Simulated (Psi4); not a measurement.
# C2H4Br2 (1,2-dibromoethane): PBE/def2-SVP

What is the vertical ionisation energy of C2H4Br2 (1,2-dibromoethane) at PBE/def2-SVP? 

Program for the calculation: Psi4 1.11.

5 further runs of the same task are left out: 2 that didn't finish, 3 set aside as unsound or not needed.

### Step 1. The system as given

The species is C2H4Br2 (8 atoms), meant as a singlet with charge 0. SMILES: `BrCCBr`. Geometry: relaxed at PBE0-D4/def2-TZVP. This is a higher conformer, about 8 kJ/mol above the lowest found by a separate search.

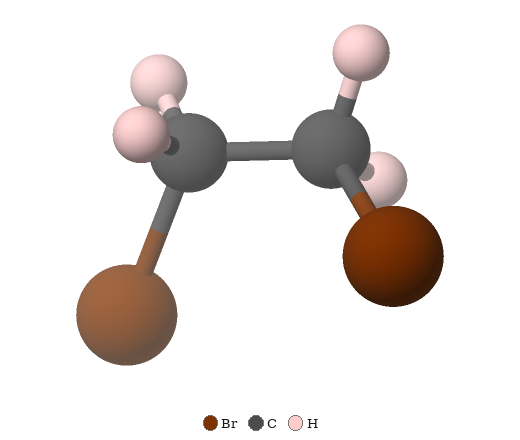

Viewed from a chosen angle; bromine brown, carbon dark grey, hydrogen pink.

### Step 2. Energy and gradient at PBE/def2-SVP

c2h4br2.json reads:

```json
{
  "schema_name": "qcschema_input",
  "schema_version": 1,
  "molecule": {
    "schema_name": "qcschema_molecule",
    "schema_version": 2,
    "symbols": ["Br", "C", "C", "Br", "H", "H", "H", "H"],
    "geometry": [-4.03815576, 0.38304749, -1.26762828, -0.85888052, 1.13855999, 0.38626002, 1.20659013, -0.67803373, -0.3050018, 0.65649086, -4.04250213, 1.03330224, -0.34411913, 3.03754577, -0.22657816, -1.23588089, 1.145363, 2.40694416, 1.40538932, -0.88174621, -2.34061478, 2.99086954, -0.03703863, 0.5022892],
    "molecular_charge": 0,
    "molecular_multiplicity": 1,
    "fix_symmetry": "c1"
  },
  "driver": "gradient",
  "model": {
    "method": "pbe",
    "basis": "def2-SVP"
  },
  "keywords": {
    "reference": "rks",
    "puream": true,
    "e_convergence": 1e-09,
    "d_convergence": 1e-08,
    "scf_type": "pk",
    "dft_radial_points": 99,
    "dft_spherical_points": 590,
    "scf_properties": ["LOWDIN_CHARGES", "DIPOLE", "WIBERG_LOWDIN_INDICES"]
  }
}
```

On the command line:

```console
$ psi4 --qcschema c2h4br2.json -n 1 --memory 1600MB
```

stdout:

```text
[...]
  Running in c1 symmetry.
[...]
  Nuclear repulsion =  454.333054278566010
[...]
  Multiplicity = 1
[...]
  Nalpha       = 43
  Nbeta        = 43
[...]
    Number of basis functions: 112
[...]
   @RKS iter   1: -5224.55314538854873   -2.15636e+00   1.83927e-02 ADIIS/DIIS
[...]
   @RKS iter  12: -5225.36526442899867    4.54747e-12   3.85740e-09 DIIS
[...]
    Orbital Energies [Eh]
    ---------------------
    Doubly Occupied:
       1A   -480.930659     2A   -480.930646     3A    -61.771614
       4A    -61.771600     5A    -55.702729     6A    -55.702720
       7A    -55.698408     8A    -55.698398     9A    -55.698325
      10A    -55.698311    11A     -9.962464    12A     -9.962435
      13A     -8.397123    14A     -8.397106    15A     -6.279196
      16A     -6.279193    17A     -6.264731    18A     -6.264729
      19A     -6.264422    20A     -6.264419    21A     -2.480416
      22A     -2.480414    23A     -2.476798    24A     -2.476796
      25A     -2.476558    26A     -2.476557    27A     -2.465834
      28A     -2.465832    29A     -2.465831    30A     -2.465830
      31A     -0.776913    32A     -0.720248    33A     -0.648071
      34A     -0.554531    35A     -0.439922    36A     -0.429804
[...]
  @RKS Final Energy: -5225.36526442899867
   => Energetics <=
    Nuclear Repulsion Energy =            454.3330542785660100
    One-Electron Energy =               -8175.1378486980120215
    Two-Electron Energy =                2689.5388562790049036
    DFT Exchange-Correlation Energy =    -194.0993262885573927
    Empirical Dispersion Energy =           0.0000000000000000
    VV10 Nonlocal Energy =                  0.0000000000000000
    Total Energy =                      -5225.3652644289986711
[...]
 Multipole Moments:
 ------------------------------------------------------------------------------------
     Multipole            Electronic (a.u.)      Nuclear  (a.u.)        Total (a.u.)
 ------------------------------------------------------------------------------------
 L = 1.  Multiply by 2.5417464519 to convert [e a0] to [Debye]
 Dipole X            :         -6.1592060            6.7820223            0.6228163
 Dipole Y            :         -6.8043828            7.4924095            0.6880267
 Dipole Z            :         -0.5212399            0.5739329            0.0526930
 Magnitude           :                                                    0.9295469
[...]
  -Total Gradient:
     Atom            X                  Y                   Z
    ------   -----------------  -----------------  -----------------
       1        0.007630052128     0.001124460580     0.003275851445
       2        0.000817389799     0.004318452675     0.005624728072
       3        0.004668598610     0.001698020513    -0.005192037312
       4        0.000584252996     0.007967830072    -0.002587447265
       5       -0.003181960536    -0.010942366103     0.002796774874
       6        0.001531433398    -0.000641223488    -0.012019995913
       7       -0.001708129209     0.000452291094     0.012059708473
       8       -0.010347424428    -0.003983871888    -0.003958076781
[...]
```

The result, in JSON:

```text
{
 "driver": "gradient",
 "model": {
  "method": "pbe",
  "basis": "def2-SVP"
 },
 "success": true,
 "return_result": [0.007630052128365317, 0.0011244605803856673, 0.0032758514452659038, 0.0008173897986319262, 0.004318452674969241, 0.005624728072327457, 0.004668598610378886, 0.0016980205130898846, -0.0051920373119659115, 0.0005842529960186221, 0.007967830071744786, -0.0025874472653274333, -0.0031819605356942504, -0.010942366102549478, 0.0027967748741750537, 0.0015314333978897754, -0.000641223488217448, -0.012019995912502135, -0.0017081292088237492, 0.0004522910939881754, 0.01205970847331761, -0.010347424427657459, -0.003983871887892593, -0.003958076781039016],
 "properties": {
  "calcinfo_nbasis": 112,
  "calcinfo_nmo": 112,
  "calcinfo_nalpha": 43,
  "calcinfo_nbeta": 43,
  "calcinfo_natom": 8,
  "nuclear_repulsion_energy": 454.333054278566,
  "return_energy": -5225.365264428999,
  "return_gradient": [0.007630052128365317, 0.0011244605803856673, 0.0032758514452659038, 0.0008173897986319262, 0.004318452674969241, 0.005624728072327457, 0.004668598610378886, 0.0016980205130898846, -0.0051920373119659115, 0.0005842529960186221, 0.007967830071744786, -0.0025874472653274333, -0.0031819605356942504, -0.010942366102549478, 0.0027967748741750537, 0.0015314333978897754, -0.000641223488217448, -0.012019995912502135, -0.0017081292088237492, 0.0004522910939881754, 0.01205970847331761, -0.010347424427657459, -0.003983871887892593, -0.003958076781039016],
  "scf_one_electron_energy": -8175.137848698012,
  "scf_two_electron_energy": 2689.538856279005,
  "scf_xc_energy": -194.0993262885574,
  "scf_dipole_moment": [0.6228162521362641, 0.6880266772383674, 0.05269304890243276],
  "scf_total_energy": -5225.365264428999,
  "scf_total_gradient": [0.007630052128365317, 0.0011244605803856673, 0.0032758514452659038, 0.0008173897986319262, 0.004318452674969241, 0.005624728072327457, 0.004668598610378886, 0.0016980205130898846, -0.0051920373119659115, 0.0005842529960186221, 0.007967830071744786, -0.0025874472653274333, -0.0031819605356942504, -0.010942366102549478, 0.0027967748741750537, 0.0015314333978897754, -0.000641223488217448, -0.012019995912502135, -0.0017081292088237492, 0.0004522910939881754, 0.01205970847331761, -0.010347424427657459, -0.003983871887892593, -0.003958076781039016],
  "scf_iterations": 12
 }
}
```

Run time: 29 s. Hardware: 1 thread of Intel Xeon Platinum 8488C (Sapphire Rapids), shared host; peak memory 0.66 GiB.

### Step 3. The doublet cation, same level

c2h4br2.py reads:

```python
import psi4

psi4.set_memory('1600 MB')
psi4.set_num_threads(1)
psi4.set_output_file('run.log', False)

mol = psi4.geometry("""
1 2
Br    -2.136900     0.202700    -0.670800
C     -0.454500     0.602500     0.204400
C      0.638500    -0.358800    -0.161400
Br     0.347400    -2.139200     0.546800
H     -0.182100     1.607400    -0.119900
H     -0.654000     0.606100     1.273700
H      0.743700    -0.466600    -1.238600
H      1.582700    -0.019600     0.265800
symmetry c1
""")

psi4.set_options({
    'basis': 'def2-SVP',
    'reference': 'uks',
    'puream': True,
    'e_convergence': 1e-09,
    'd_convergence': 1e-08,
    'scf_type': 'pk',
    'dft_radial_points': 99,
    'dft_spherical_points': 590,
    'maxiter': 200,
})

E = psi4.gradient('pbe')
print('gradient / Eh bohr^-1')
print(E.np.round(6))
for k, v in sorted(psi4.core.scalar_variables().items()):
    print(f'{k:45s} {v:18.10f}')
```

On the command line:

```console
$ python c2h4br2.py
```

run.log, shortened:

```text
[...]
  Running in c1 symmetry.
[...]
  Nuclear repulsion =  454.333054462733458
[...]
  Multiplicity = 2
[...]
  Nalpha       = 43
  Nbeta        = 42
[...]
    Number of basis functions: 112
[...]
   @UKS iter   1: -5224.31799251513530   -1.92121e+00   1.76625e-02 ADIIS/DIIS
[...]
   @UKS iter  18: -5225.01770448391107   -1.09139e-11   6.10169e-09 DIIS
[...]
   @S^2 Observed:                7.509389832E-01
[...]
  @UKS Final Energy: -5225.01770448391107
   => Energetics <=
    Nuclear Repulsion Energy =            454.3330544627334575
    One-Electron Energy =               -8154.2088621048260393
    Two-Electron Energy =                2668.6204159603062180
    DFT Exchange-Correlation Energy =    -193.7623128021243417
    Empirical Dispersion Energy =           0.0000000000000000
    VV10 Nonlocal Energy =                  0.0000000000000000
    Total Energy =                      -5225.0177044839110749
[...]
 Multipole Moments:
 ------------------------------------------------------------------------------------
     Multipole            Electronic (a.u.)      Nuclear  (a.u.)        Total (a.u.)
 ------------------------------------------------------------------------------------
 L = 1.  Multiply by 2.5417464519 to convert [e a0] to [Debye]
 Dipole X            :         -5.9670681            6.7820223            0.8149542
 Dipole Y            :         -6.5920790            7.4924095            0.9003305
 Dipole Z            :         -0.5049761            0.5739329            0.0689568
 Magnitude           :                                                    1.2163471
[...]
  -Total Gradient:
     Atom            X                  Y                   Z
    ------   -----------------  -----------------  -----------------
       1        0.002662337526     0.002875568188     0.002351672587
       2       -0.001817003283     0.012363251898     0.000008778269
       3        0.012491085271    -0.000615569224     0.000861264241
       4        0.002758687109     0.003130163667    -0.001899156211
       5       -0.001293473809    -0.015085949650     0.003581674034
       6        0.004454819448    -0.003226257748    -0.013328780360
       7       -0.004670739054     0.002994375837     0.013365520491
       8       -0.014591167032    -0.002441622096    -0.004941438832
[...]
```

The script printed:

```text
gradient / Eh bohr^-1
[[ 2.6620e-03  2.8760e-03  2.3520e-03]
 [-1.8170e-03  1.2363e-02  9.0000e-06]
 [ 1.2491e-02 -6.1600e-04  8.6100e-04]
 [ 2.7590e-03  3.1300e-03 -1.8990e-03]
 [-1.2930e-03 -1.5086e-02  3.5820e-03]
 [ 4.4550e-03 -3.2260e-03 -1.3329e-02]
 [-4.6710e-03  2.9940e-03  1.3366e-02]
 [-1.4591e-02 -2.4420e-03 -4.9410e-03]]
CURRENT ENERGY                                  -5225.0177044839
CURRENT REFERENCE ENERGY                        -5225.0177044839
DD SOLVATION ENERGY                                 0.0000000000
DFT FUNCTIONAL TOTAL ENERGY                     -5225.0177044839
DFT TOTAL ENERGY                                -5225.0177044839
DFT VV10 ENERGY                                     0.0000000000
DFT XC ENERGY                                    -193.7623128021
GRID ELECTRONS ALPHA                               42.9999993361
GRID ELECTRONS BETA                                41.9999993280
GRID ELECTRONS TOTAL                               84.9999986641
NUCLEAR REPULSION ENERGY                          454.3330544627
ONE-ELECTRON ENERGY                             -8154.2088621048
PCM POLARIZATION ENERGY                             0.0000000000
PE ENERGY                                           0.0000000000
SCF ITERATION ENERGY                            -5225.0177044839
SCF ITERATIONS                                     18.0000000000
SCF TOTAL ENERGY                                -5225.0177044839
TWO-ELECTRON ENERGY                              2668.6204159603
XC GRID RADIAL POINTS                              99.0000000000
XC GRID SPHERICAL POINTS                          590.0000000000
XC GRID TOTAL POINTS                           432039.0000000000
```

Wall time 49 s (1 thread of Intel Xeon Platinum 8488C (Sapphire Rapids), shared host); peak memory 0.66 GiB.

### Step 4. Summary of results

At PBE/def2-SVP:

```
                                          quantity           value
                     singlet C2H4Br2: total energy  -5225.36526 Eh
                    singlet C2H4Br2: dipole moment          2.36 D
                      singlet C2H4Br2: HOMO energy        -6.38 eV
                      singlet C2H4Br2: LUMO energy        -1.14 eV
                    singlet C2H4Br2: HOMO–LUMO gap         5.24 eV
         singlet C2H4Br2: largest force on an atom      0.627 eV/Å
                      doublet cation: total energy  -5225.01770 Eh
doublet cation: HOMO energy (highest over α and β)       -12.62 eV
 doublet cation: LUMO energy (lowest over α and β)       -12.52 eV
                              doublet cation: ⟨S²⟩           0.751
          doublet cation: largest force on an atom      0.802 eV/Å
vertical ionisation energy (to the doublet cation)        9.458 eV
```

In words: Removing an electron at fixed nuclei costs 9.46 eV (218 kcal/mol). The largest force (singlet C2H4Br2) is 0.63 eV/Å: the shape isn't a stationary point for this species at this level. The negative HOMO energy of the first species, 6.38 eV, lies 3.08 eV below that difference.
